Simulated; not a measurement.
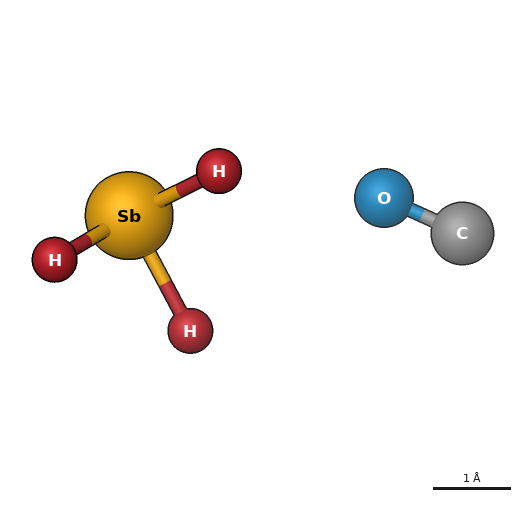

Ball-and-stick drawing of a structure.

The geometry was computed by an optimisation with PBE0-D4/def2-TZVP.

> What is the molecular formula?

CH3OSb, 6 atoms: 1 carbon, 3 hydrogen, 1 oxygen and 1 antimony. Judged by distances it falls into 2 fragments: CO, SbH3.

> How many bonds of each kind are drawn?

3 Sb–H, 1 C–O.

> What is its SMILES?

[C-]#[O+].[SbH3]

Run time: the PBE0-D4/def2-TZVP relaxation behind this (6 atoms in its input) took 1.8 min of wall time on 2 threads of Arm Neoverse V1. The host was shared, and the program was a development build.
